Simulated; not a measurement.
# The network of 50B₂O₃–25SiO₂–12MgO–12CaO (mol %) glass

A 50B₂O₃–25SiO₂–12MgO–12CaO (mol %) glass at 2.38 g/cm³. The cell comes from a melt at 3000 K, run with Guillot and Sator's pair potential (2007) with the boron terms of Wang and co-workers (2018) and cooled to 300 K at 10 K/ps, and the energy was minimised.

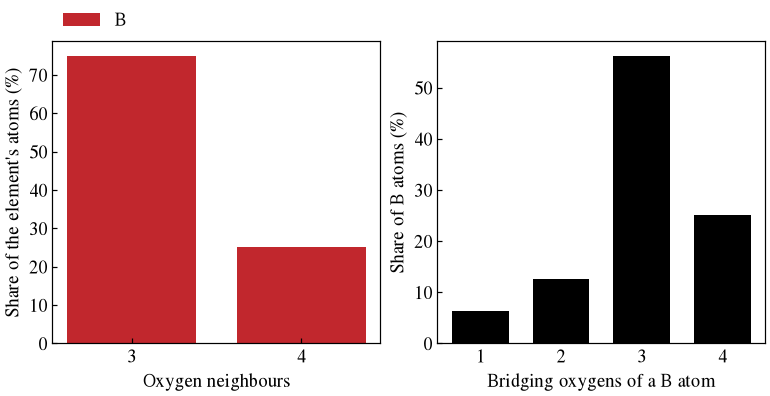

Of the 16 B atoms 12 have three oxygen neighbours and 4 have four. Bonds to Mg and Ca aren't counted here. An oxygen bridges where it is bound to two or more Si or B atoms: 32 of the 36 oxygens do, 4 hang on one such atom. On average a B atom has 3.00 bridging oxygens. Neighbouring units (each a Si or B atom with its oxygens) share one corner each, never an edge.

Unless a measurement is named, the values are calculated.

Measured cost: 3.5 s on 4 threads of Intel Xeon Platinum 8375C at 2.90GHz (Ice Lake), shared host (SCF, PBE, CaMgSi2B8O18, 60 atoms, k-mesh 1×1×1, cutoff 420 eV).
